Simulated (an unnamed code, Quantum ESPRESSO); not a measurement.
# Work function of Cu(100), 5 layers, one monolayer of P on bridge sites, part 2 of 7

Wanted: work functions and the surface dipole of Cu(100), 5 layers, one monolayer of P on bridge sites at several levels, with their cost.

Quantum ESPRESSO 7.5; plane-wave DFT, PBE, GBRV ultrasoft pseudopotentials; geometry and cross-check by the unnamed code with PAW datasets.

So far. Step 2 (Relaxation with the unnamed code):  Held were the atoms numbered 1, 2 and 3; the forces quoted are those on the free ones.

## Step 3: SCF with pw.x

A dipole correction (tefield, dipfield, eamp = 0) lets each face keep its own vacuum level; its ramp sits in the vacuum at emaxpos, and symmetry is switched off.

Level of this step: plane-wave DFT, PBE, GBRV ultrasoft pseudopotentials (Quantum ESPRESSO 7.5).

scf.in

```
&control
  prefix = 'scf'
  outdir = './out'
  pseudo_dir = './pseudo'
  calculation = 'scf'
  tprnfor = .true.
  tefield = .true.
  dipfield = .true.
/
&system
  ibrav = 0
  nat = 6
  ntyp = 2
  ecutwfc = 40
  ecutrho = 200
  occupations = 'smearing'
  smearing = 'mv'
  degauss = 0.02
  edir = 3
  emaxpos = 0.97
  eopreg = 0.04
  eamp = 0.0
/
&electrons
  conv_thr = 1e-07
  mixing_beta = 0.4
  electron_maxstep = 120
  mixing_mode = 'local-TF'
/
ATOMIC_SPECIES
  Cu  63.5460  cu_pbe_v1.2.uspp.F.UPF
  P   30.9738  p_pbe_v1.5.uspp.F.UPF
CELL_PARAMETERS angstrom
  2.55265548010000 0.00000000000000 0.00000000000000
  0.00000000000000 2.55265548010000 0.00000000000000
  0.00000000000000 0.00000000000000 26.22000000000000
ATOMIC_POSITIONS crystal
  Cu  0.000000000000 0.000000000000 0.316552250200
  Cu  0.500000000000 0.500000000000 0.385392829900
  Cu  0.000000000000 0.000000000000 0.454233409600
  Cu  0.500000000000 0.500000000000 0.523994147990
  Cu  0.000000000000 0.000000000000 0.594601168115
  P   0.500000000000 0.000000000000 0.671349338503
K_POINTS automatic
  10 10 1 0 0 0
```

Command:

```console
$ OMP_NUM_THREADS=1 mpirun -n 4 pw.x -nk 4 -in scf.in > scf.out
```

The program printed:

```text
Program PWSCF v.7.5 starts
[citation notice left out]

     Parallel version (MPI & OpenMP), running on       4 processor cores
     Number of MPI processes:                 4
     Threads/MPI process:                     1

     MPI processes distributed on     1 nodes
[...]
Current dimensions of program PWSCF are:
     Max number of different atomic species (ntypx) = 10
     Max number of k-points (npk) =  40000
     Max angular momentum in pseudopotentials (lmaxx) =  4
     Presently no symmetry can be used with electric field

     K-points division:     npool     =       4
     Subspace diagonalization in iterative solution of the eigenvalue problem:
     a serial algorithm will be used

     G-vector sticks info
     --------------------
     sticks:   dense  smooth     PW     G-vecs:    dense   smooth      PW
     Sum         373     293     97                55099    39483    7483

     Using Slab Decomposition

     bravais-lattice index     =            0
     lattice parameter (alat)  =       4.8238  a.u.
     unit-cell volume          =    1152.9586 (a.u.)^3
     number of atoms/cell      =            6
     number of atomic types    =            2
     number of electrons       =       100.00
     number of Kohn-Sham states=           60
     kinetic-energy cutoff     =      40.0000  Ry
     charge density cutoff     =     200.0000  Ry
     scf convergence threshold =      1.0E-07
     mixing beta               =       0.4000
     number of iterations used =            8  local-TF  mixing
     Exchange-correlation=  SLA  PW   PBX  PBC
                           (   1   4   3   4   0   0   0)

     celldm(1)=   4.823820  celldm(2)=   0.000000  celldm(3)=   0.000000
     celldm(4)=   0.000000  celldm(5)=   0.000000  celldm(6)=   0.000000

     crystal axes: (cart. coord. in units of alat)
               a(1) = (   1.000000   0.000000   0.000000 )
               a(2) = (   0.000000   1.000000   0.000000 )
               a(3) = (   0.000000   0.000000  10.271656 )

     reciprocal axes: (cart. coord. in units 2 pi/alat)
               b(1) = (  1.000000  0.000000  0.000000 )
               b(2) = (  0.000000  1.000000  0.000000 )
               b(3) = (  0.000000  0.000000  0.097355 )

     PseudoPot. # 1 for Cu read from file:
     ./pseudo/cu_pbe_v1.2.uspp.F.UPF
     Pseudo is Ultrasoft + core correction, Zval = 19.0
     Generated by new atomic code, or converted to UPF format
     Using radial grid of  867 points,  6 beta functions with:
                l(1) =   0
                l(2) =   0
                l(3) =   1
                l(4) =   1
                l(5) =   2
                l(6) =   2
     Q(r) pseudized with  8 coefficients,  rinner =    1.150   1.150   1.150
                                                       1.150   1.150

     PseudoPot. # 2 for P  read from file:
     ./pseudo/p_pbe_v1.5.uspp.F.UPF
     Pseudo is Ultrasoft + core correction, Zval =  5.0
     Generated by new atomic code, or converted to UPF format
     Using radial grid of  903 points,  6 beta functions with:
                l(1) =   0
                l(2) =   0
                l(3) =   1
                l(4) =   1
                l(5) =   2
                l(6) =   2
     Q(r) pseudized with  8 coefficients,  rinner =    1.300   1.300   1.300
                                                       1.300   1.300

     atomic species   valence    mass     pseudopotential
     Cu               19.00    63.54600     Cu( 1.00)
     P                 5.00    30.97380     P ( 1.00)

     No symmetry found

   Cartesian axes

     site n.     atom                  positions (alat units)
         1        Cu     tau(   1) = (   0.0000000   0.0000000   3.2515159  )
         2        Cu     tau(   2) = (   0.5000000   0.5000000   3.9586227  )
         3        Cu     tau(   3) = (   0.0000000   0.0000000   4.6657295  )
         4        Cu     tau(   4) = (   0.5000000   0.5000000   5.3822878  )
         5        Cu     tau(   5) = (   0.0000000   0.0000000   6.1075389  )
         6        P      tau(   6) = (   0.5000000   0.0000000   6.8958697  )

     number of k points=    52  Marzari-Vanderbilt smearing, width (Ry)=  0.0200
                       cart. coord. in units 2pi/alat
        k(    1) = (   0.0000000   0.0000000   0.0000000), wk =   0.0200000
        k(    2) = (   0.0000000   0.1000000   0.0000000), wk =   0.0400000
        k(    3) = (   0.0000000   0.2000000   0.0000000), wk =   0.0400000
        k(    4) = (   0.0000000   0.3000000   0.0000000), wk =   0.0400000
        k(    5) = (   0.0000000   0.4000000   0.0000000), wk =   0.0400000
        k(    6) = (   0.0000000  -0.5000000   0.0000000), wk =   0.0200000
        k(    7) = (   0.1000000   0.0000000   0.0000000), wk =   0.0400000
        k(    8) = (   0.1000000   0.1000000   0.0000000), wk =   0.0400000
        k(    9) = (   0.1000000   0.2000000   0.0000000), wk =   0.0400000
        k(   10) = (   0.1000000   0.3000000   0.0000000), wk =   0.0400000
[...]
k(   52) = (  -0.5000000  -0.5000000   0.0000000), wk =   0.0200000

     Dense  grid:    55099 G-vectors     FFT dimensions: (  24,  24, 225)

     Smooth grid:    39483 G-vectors     FFT dimensions: (  20,  20, 200)

     Initial potential from superposition of free atoms

     starting charge      94.9998, renormalised to     100.0000

     negative rho (up, down):  1.434E-04 0.000E+00

     Adding external electric field

     Computed dipole along edir(3) :
        Dipole               -2.8199 Ry au,         -7.1674 Debye
        Dipole field         -0.0307 Ry au,

        Potential amp.        2.9239 Ry
        Total length         47.5667 bohr

     Starting wfcs are   69 randomized atomic wfcs

     Self-consistent Calculation

     iteration #  1     ecut=    40.00 Ry     beta= 0.40
     Davidson diagonalization with overlap
     ethr =  1.00E-02,  avg # of iterations = 11.5

     negative rho (up, down):  6.292E-01 0.000E+00

     Adding external electric field

     Computed dipole along edir(3) :
        Dipole               20.3293 Ry au,         51.6719 Debye
        Dipole field          0.2216 Ry au,

        Potential amp.      -21.0790 Ry
        Total length         47.5667 bohr

[...]
Dipole               -0.0143 Ry au,         -0.0364 Debye
[...]
total energy              =   -2034.35115561 Ry
     estimated scf accuracy    <       0.00002631 Ry

     iteration # 65     ecut=    40.00 Ry     beta= 0.40
[...]
negative rho (up, down):  9.275E-05 0.000E+00

[...]
Dipole               -0.0144 Ry au,         -0.0367 Debye
[...]
total energy              =   -2034.35115690 Ry
     estimated scf accuracy    <       0.00000216 Ry

     iteration # 66     ecut=    40.00 Ry     beta= 0.40
[...]
negative rho (up, down):  1.311E-04 0.000E+00

[...]
Dipole               -0.0144 Ry au,         -0.0366 Debye
[...]
total energy              =   -2034.35115705 Ry
     estimated scf accuracy    <       0.00000378 Ry

     iteration # 67     ecut=    40.00 Ry     beta= 0.40
[...]
negative rho (up, down):  1.336E-04 0.000E+00

[...]
Dipole               -0.0144 Ry au,         -0.0366 Debye
[...]
total energy              =   -2034.35115725 Ry
     estimated scf accuracy    <       0.00000118 Ry

     iteration # 68     ecut=    40.00 Ry     beta= 0.40
[...]
negative rho (up, down):  1.360E-04 0.000E+00

[...]
Dipole               -0.0145 Ry au,         -0.0368 Debye
[...]
total energy              =   -2034.35115713 Ry
     estimated scf accuracy    <       0.00000296 Ry

     iteration # 69     ecut=    40.00 Ry     beta= 0.40
[...]
negative rho (up, down):  1.298E-04 0.000E+00

[...]
Dipole               -0.0161 Ry au,         -0.0410 Debye
[...]
End of self-consistent calculation

          k = 0.0000 0.0000 0.0000 (  4879 PWs)   bands (ev):

  -108.9918-108.6747-108.6426-108.6329-108.2152 -66.4445 -66.3657 -66.2745
   -66.0815 -66.0466 -66.0379 -66.0378 -66.0054 -66.0000 -65.9998 -65.9854
   -65.9812 -65.5984 -65.5977 -65.5882 -10.1811  -5.1145  -4.0674  -2.6901
    -1.4458  -0.9192  -0.4736  -0.3151  -0.1284   0.1892   0.5912   0.8567
     0.8844   0.9562   1.1231   1.1692   1.3287   1.4751   1.5707   1.6011
     1.6733   1.6876   1.8171   2.0094   2.0651   2.0774   2.2020   2.4099
     2.4115   2.4466   2.4964   4.5224   7.3523   8.1331   8.8092   9.1081
     9.1559   9.3300  10.6029  11.3728

          k = 0.0000 0.1000 0.0000 (  4869 PWs)   bands (ev):

  -108.9914-108.6742-108.6420-108.6326-108.2148 -66.4440 -66.3652 -66.2801
   -66.0802 -66.0499 -66.0408 -66.0372 -66.0126 -65.9993 -65.9979 -65.9903
   -65.9813 -65.6032 -65.5980 -65.5877  -9.9777  -4.8753  -3.8421  -2.4892
    -1.2847  -0.7882  -0.4006  -0.2329  -0.0604   0.2216   0.6055   0.8474
     0.9083   0.9589   1.0756   1.1262   1.1332   1.4836   1.4952   1.6263
     1.6333   1.7182   1.8249   1.8719   1.8893   2.1086   2.1652   2.1862
     2.3665   2.4490   3.0774   4.9952   6.8897   7.6833   8.3625   9.0576
     9.2587   9.5466  10.8402  11.5596

          k = 0.0000 0.2000 0.0000 (  4900 PWs)   bands (ev):

  -108.9902-108.6729-108.6403-108.6321-108.2136 -66.4427 -66.3641 -66.2947
   -66.0774 -66.0625 -66.0447 -66.0354 -66.0264 -66.0022 -65.9979 -65.9974
   -65.9817 -65.6175 -65.5970 -65.5866  -9.3765  -4.1786  -3.2002  -1.9509
    -0.9080  -0.4697  -0.2151  -0.0110   0.1376   0.3621   0.6463   0.6842
     0.8434   0.9608   1.0274   1.0634   1.1165   1.1266   1.3185   1.4830
     1.5724   1.7175   1.7484   1.7731   1.8721   2.0451   2.1711   2.3104
     2.3909   2.4331   3.8796   4.0964   6.0282   8.3351   9.0444   9.6914
     9.7706  10.1292  11.3819  11.7078

          k = 0.0000 0.3000 0.0000 (  4942 PWs)   bands (ev):

  -108.9887-108.6712-108.6382-108.6315-108.2121 -66.4410 -66.3627 -66.3126
   -66.0820 -66.0744 -66.0492 -66.0415 -66.0331 -66.0118 -66.0010 -65.9946
   -65.9826 -65.6352 -65.5957 -65.5852  -8.4146  -3.1030  -2.2825  -1.3390
    -0.6399  -0.2492  -0.1632   0.0574   0.2821   0.5941   0.6652   0.7602
     0.8480   0.9019   0.9788   0.9830   1.0829   1.1755   1.1970   1.2920
     1.4372   1.5755   1.6806   1.9291   1.9843   2.0269   2.0775   2.1262
     2.2945   2.3944   2.9418   4.8271   7.1632   8.5232   9.3130   9.7238
    10.1996  10.3351  10.6779  10.9488

          k = 0.0000 0.4000 0.0000 (  4962 PWs)   bands (ev):

  -108.9876-108.6699-108.6363-108.6312-108.2110 -66.4397 -66.3616 -66.3271
   -66.0953 -66.0792 -66.0581 -66.0463 -66.0313 -66.0151 -66.0053 -65.9918
   -65.9840 -65.6494 -65.5946 -65.5840  -7.2266  -1.9899  -1.8165  -1.3996
    -1.0083  -0.6160  -0.1850   0.2722   0.4814   0.5924   0.7514   0.8042
     0.8856   0.9395   0.9764   1.0673   1.1253   1.1473   1.1647   1.5159
     1.5303   1.6027   1.8518   1.9609   2.0603   2.1033   2.2608   2.3466
     2.3655   2.5800   3.4462   5.0918   5.5780   7.4542   8.5999   9.0878
     9.9764  11.0057  11.1453  11.5879

          k = 0.0000-0.5000 0.0000 (  4938 PWs)   bands (ev):

  -108.9871-108.6694-108.6354-108.6312-108.2105 -66.4392 -66.3611 -66.3326
   -66.1006 -66.0819 -66.0633 -66.0455 -66.0305 -66.0151 -66.0078 -65.9903
   -65.9849 -65.6548 -65.5942 -65.5836  -6.4758  -2.9608  -1.1006  -1.0801
    -0.9194  -0.7571  -0.3181   0.4091   0.4811   0.6597   0.7212   0.7708
     0.9131   0.9206   0.9325   1.0854   1.1094   1.1265   1.1424   1.5409
     1.5466   1.9038   1.9830   1.9979   2.0511   2.2529   2.3539   2.9560
     3.2922   3.3391   3.6382   3.7199   3.8543   7.1499   8.4115   8.7527
     9.8739  10.9787  11.3236  11.7887

[...]
the Fermi energy is     3.8813 ev

!    total energy              =   -2034.35115712 Ry
     estimated scf accuracy    <       0.00000007 Ry
     smearing contrib. (-TS)   =      -0.00061387 Ry
     internal energy E=F+TS    =   -2034.35054324 Ry

     The total energy is F=E-TS. E is the sum of the following terms:
     one-electron contribution =  -19047.26875905 Ry
     hartree contribution      =    9540.43296839 Ry
     xc contribution           =    -199.86511529 Ry
     ewald contribution        =    7672.35035987 Ry
     electric field correction =       0.00000283 Ry

     convergence has been achieved in  69 iterations

     negative rho (up, down):  1.298E-04 0.000E+00

     Forces acting on atoms (cartesian axes, Ry/au):

     atom    1 type  1   force =     0.00000014   -0.00000037    0.00422812
     atom    2 type  1   force =    -0.00000061    0.00000028   -0.00864040
     atom    3 type  1   force =     0.00000050   -0.00000047    0.00390192
     atom    4 type  1   force =    -0.00000114    0.00000132   -0.00072218
     atom    5 type  1   force =     0.00000095   -0.00000041    0.00052503
     atom    6 type  2   force =     0.00000015   -0.00000035    0.00070751

     Total force =     0.010443     Total SCF correction =     0.003610
     SCF correction compared to forces is large: reduce conv_thr to get better values

[...]
=------------------------------------------------------------------------------=
   JOB DONE.
=------------------------------------------------------------------------------=
[key lines of the parts left out:]
Dipole field         -0.0002 Ry au,
```

Numbers from this step:

```
free energy             : -27678.7575 eV
Fermi energy            : 3.881 eV
dipole along the normal : -0.008536 e·Å
```

The run needed 69 iterations to bring the estimated error under 1e-07 Ry; the largest force on any atom, held or free, is 0.22 eV/Å.

## Step 4: Potential by pp.x

plot_num = 11 writes the bare and Hartree potential. It leaves out exchange and correlation, which fade slowly, so it flattens close to the surface.

pot.in

```
&inputpp
  prefix = 'scf'
  outdir = './out'
  filplot = 'pot.dat'
  plot_num = 11
/
```

Command:

```console
$ OMP_NUM_THREADS=1 mpirun -n 4 pp.x -in pot.in > pot.out
```

The program printed:

```text
[banner, memory and clock lines left out]
Program POST-PROC v.7.5 starts

          URL

     ./out/scf.save/

     IMPORTANT: XC functional enforced from input :
     Exchange-correlation= PBE
                           (   1   4   3   4   0   0   0)
     Any further DFT definition will be discarded
     Please, verify this is what you really want

     negative rho (up, down):  1.298E-04 0.000E+00

     Adding external electric field

     Computed dipole along edir(3) :
        Dipole               -0.0161 Ry au,         -0.0410 Debye
        Dipole field         -0.0002 Ry au,

        Potential amp.        0.0167 Ry
        Total length         47.5667 bohr

     Calling punch_plot, plot_num =  11

     Adding external electric field

     Computed dipole along edir(3) :
        Dipole               -0.0161 Ry au,         -0.0410 Debye
        Dipole field         -0.0002 Ry au,

        Potential amp.        0.0167 Ry
        Total length         47.5667 bohr

     Writing data to file  pot.dat
     Message from routine chdens:
     namelist plot not found or invalid, exiting
```

This step gave:

* work function of the upper face: 4.763 eV
* slope of the potential above: 6.04e-5 eV/Å
* upper vacuum line continued to the top atoms, over the Fermi level: 4.762 eV
* work function of the lower face: 4.526 eV
* slope of the potential below: -9.11e-5 eV/Å
* lower vacuum line continued to the bottom atoms, over the Fermi level: 4.525 eV

The potential energy, planar mean oscillates, so the rows of the table below give means over windows of 1.86 Å about each position, cut where the curve ends. Its maxima inside the range that stand out by 2 % of the span (Å: eV): 9.2: -1.60, 11.0: -1.76, 12.8: -1.43, 14.7: -1.32, 16.5: -0.905. Its minima: 8.3: -20.3, 10.1: -20.6, 11.9: -20.5, 13.8: -20.5, 15.6: -20.8, 17.6: -20.3.

Electrostatic potential energy of an electron, with the sawtooth; zero at the Fermi level. Table of potential energy, planar mean by z; means over each step:

```csv
z (Å),"potential energy, planar mean (eV)"
0.93,4.53
2.79,4.53
4.65,4.52
6.51,3.68
8.37,-9.42
10.23,-9.88
12.09,-9.77
13.95,-9.70
15.81,-9.75
17.67,-10.5
19.53,4.13
21.39,4.76
23.25,4.76
25.11,4.74
```

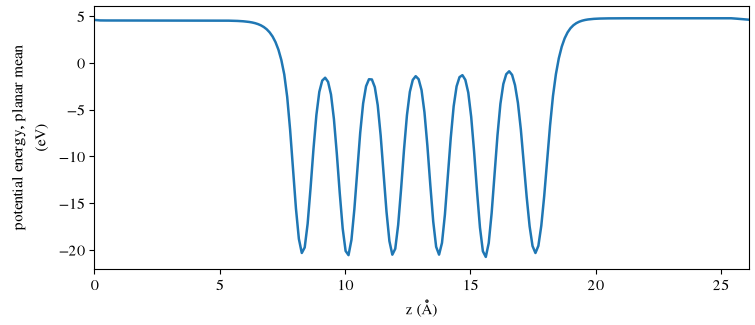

Potential energy, planar mean, plotted against z.

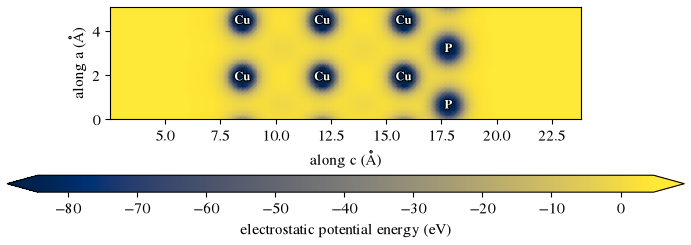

Electrostatic potential energy in the ca plane at fractional y = 0.000, with atoms of Cu and P within 0.2 Å of it. With pseudopotentials it is smooth inside the atoms' cores, unlike the true potential. The map starts off the cell's origin, so that atoms lie inside it. The far vacuum is left out of the map.

The vacuum is flat to 0.1 meV/Å, so its level is well defined. Inside the slab the curve depends on the local part of the pseudopotentials; only the vacuum level has a meaning of its own.

## Step 5: Planar and running averages

A running mean over one period damps the atomic wiggles and leaves the mean of this pseudopotential's potential.

avg.in

```
1
pot.dat
1.0
581
3
3.4109556549
```

Command:

```console
$ OMP_NUM_THREADS=1 average.x < avg.in > avg.out
```

The program printed:

```text
[banner, memory and clock lines left out]
Program AVERAGE v.7.5 starts

          URL

     Reading header from file  pot.dat
     Reading data from file  pot.dat
     Output written to file avg.dat

[...]
```

Numbers from this step:

```
average.x's running mean inside the slab, on the run's own zero                  : -6.202 eV
mean potential by an exact Fourier window inside the slab, on the run's own zero : -6.200 eV
```

The potential energy (planar mean) oscillates, so the rows of the table below give means over windows of 1.83 Å about each position, cut where the curve ends. Its maxima inside the range that stand out by 2 % of the span (Å: eV): 9.2: -1.60, 11.0: -1.68, 12.9: -1.46, 14.6: -1.34, 16.5: -0.921. Its minima: 8.3: -20.3, 10.1: -20.7, 11.9: -20.4, 13.7: -20.5, 15.6: -20.8, 17.6: -20.3.

Electrostatic potential energy of an electron, with the sawtooth; zero at the Fermi level; window 1.8050 Å. The potential energy by z; means over each step:

```csv
z (Å),planar mean (eV),running mean (eV)
0.92,4.53,4.54
2.75,4.53,4.53
4.58,4.52,4.51
6.41,3.90,3.15
8.23,-9.36,-8.40
10.07,-9.99,-10.1
11.89,-9.91,-9.97
13.73,-9.83,-9.81
15.55,-9.96,-9.71
17.38,-10.8,-9.64
19.21,3.22,1.76
21.05,4.76,4.75
22.88,4.76,4.76
24.70,4.76,4.75
```

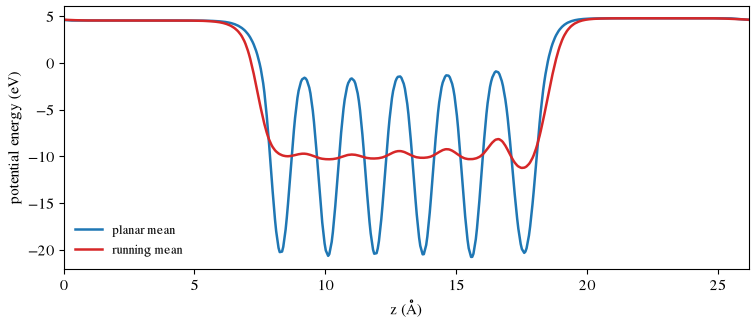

Potential energy against z.

Where the running mean is not flat inside, average.x's window, rounded to the grid, doesn't match the spacings there.

[end of part 2 of 7]

[Logs are printed without paths, hosts, clocks, repeated set-up lines and the standing remarks that a program may print on its own settings, such as how far it seeks lower states.]

[Hosts, paths, dates, database ids (printed as entryN), source tags and the programs' standing remarks are cut or masked in the printed files.]

[Maps of the electrostatic potential energy from the unnamed code leave out the sawtooth potential of an applied field or a dipole correction, so their vacuum need not be flat; planar profiles and work functions include it.]
